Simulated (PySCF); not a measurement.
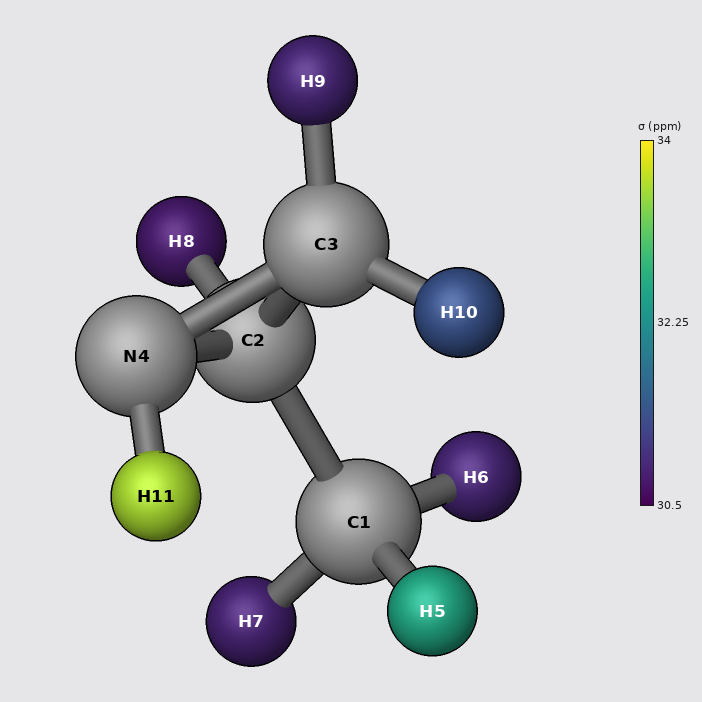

Atoms are coloured by their isotropic NMR shieldings (H only, the others grey). Computed geometry: PBE0-D3(BJ)/def2-SVP optimisation. No frequency run is at hand to confirm it as a minimum. Method: GIAO PBE0/6-31G NMR shielding, non-relativistic, gas phase (PySCF 2.14.0).

Q: Which H atom is the most shielded (lowest chemical shift)?

A: H11 (33.56 ppm).

Q: Which H atom is the least shielded (highest chemical shift)?

A: H8 (30.75 ppm).

Q: How wide is the range of H shifts?

A: 2.81 ppm.

Give the isotropic NMR shieldings of the H atoms atom by atom.

```
atom  σ (ppm)
  H5    32.59
  H6    30.87
  H7    30.85
  H8    30.75
  H9    30.87
 H10    31.40
 H11    33.56
```

The PBE0/6-31G NMR shielding run behind this (11 atoms in its input) took 3.2 s (wall time) on one thread (processor not recorded).
